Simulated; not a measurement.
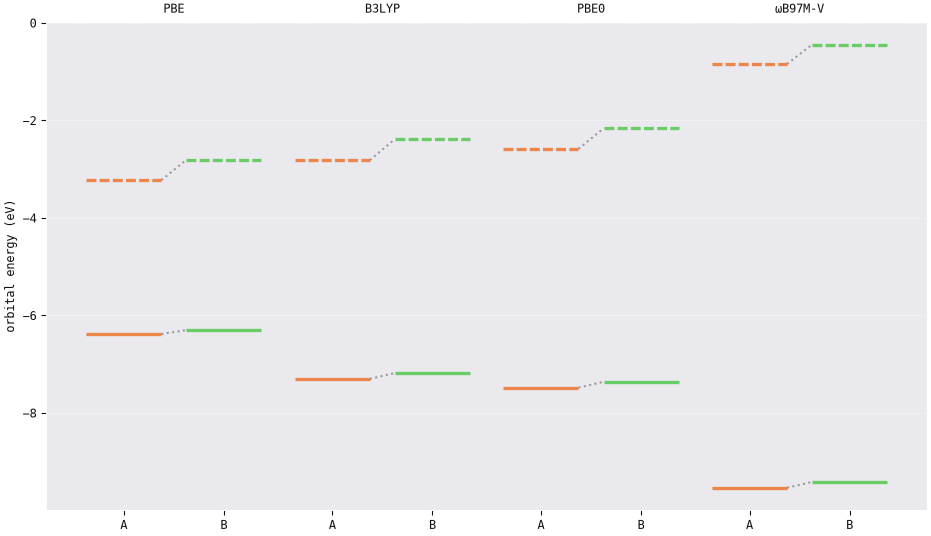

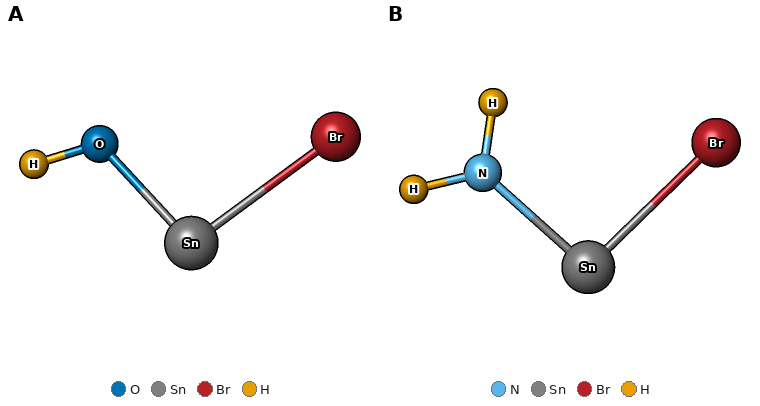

One change: A, SnHOBr (SMILES [OH][Sn][Br]), becomes B, SnNH₂Br (SMILES [NH2][Sn][Br]). OH on Sn is replaced by NH₂. HOMO (solid) and LUMO (dashed) computed in def2-TZVPP at PBE0-D4/def2-TZVP geometries, both minima by their frequencies, gas phase.

> What does the change do to HOMO and LUMO?

PBE: the HOMO rises by 0.08 eV, the LUMO rises by 0.42 eV, and the separation goes from 3.15 to 3.49 eV. B3LYP: the HOMO rises by 0.12 eV, the LUMO rises by 0.43 eV, and the separation goes from 4.49 to 4.80 eV. PBE0: the HOMO rises by 0.12 eV, the LUMO rises by 0.42 eV, and the separation goes from 4.90 to 5.20 eV. ωB97M-V: the HOMO rises by 0.12 eV, the LUMO rises by 0.40 eV, and the separation goes from 8.69 to 8.97 eV.

> Do the functionals agree on the effect?

They agree on the direction for both levels; the HOMO shift lies between 0.08 and 0.12 eV and the LUMO shift between 0.40 and 0.43 eV, while the separations themselves differ by up to 5.5 eV between functionals.

Known limits of this run: core potentials past krypton; spin-orbit coupling is left out, and with Sn it can shift these values.
